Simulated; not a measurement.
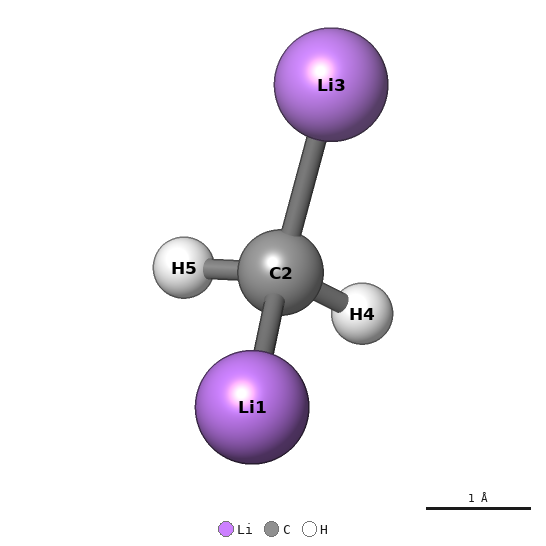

The atoms are numbered. The geometry was computed by an optimisation with PBE0-D4/def2-TZVP. No frequency run is at hand to confirm it as a minimum.

Which atoms are bonded, and how long are the bonds?

```json
{"bond": "Li1–C2", "length (Å)": "1.931"}
{"bond": "C2–Li3", "length (Å)": "1.930"}
{"bond": "C2–H4", "length (Å)": "1.105"}
{"bond": "C2–H5", "length (Å)": "1.105"}
```

Cost: the PBE0-D4/def2-TZVP run behind this (5 atoms in its input) took 1.2 s (wall time) on 2 threads of AMD EPYC 9B45. The host was shared with other jobs. The program was a development build.
